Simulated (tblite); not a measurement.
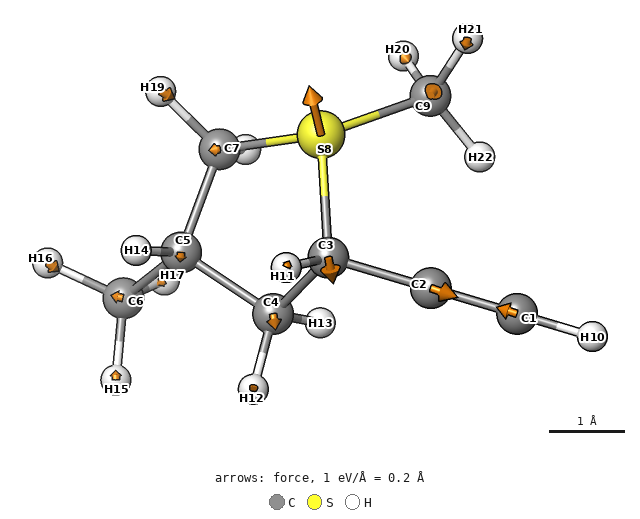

Starting geometry of C8H13S (charge +1) with the computed forces as orange arrows. A ball-and-stick model, seen at a tilt.

Method: tblite, GFN2-xTB geometry optimisation, gas phase. 

Is this structure relaxed? If not, where do the atoms go?

Answer. It isn't relaxed: the largest force vector, on the S atom, is 3.89 eV/Å. The final displacements have little in common with the starting forces (cosine between the two patterns 0.22). The largest moves after the best rigid fit, 0.83 Å, are those of H atoms. Largest moves by element: H 0.83 Å, S 0.27 Å, C 0.17 Å. Among the contacts that change: C–S 1.768 → 1.879 Å, C–H 1.126 → 1.088 Å, C–S 1.770 → 1.808 Å, C–S 1.805 → 1.830 Å. Bond angles that change, for instance: C–S–C 113.5° → 101.3°, S–C–H 112.8° → 103.7°, C–S–C 110.2° → 101.4°. Among other motions, torsion angles change about C–S by about 40°. Over 100 geometry steps the energy falls by 0.772 eV. The run took 1.1 s on 1 thread of Intel(R) Xeon(R) Processor @ 2.70GHz, with other jobs on the host.
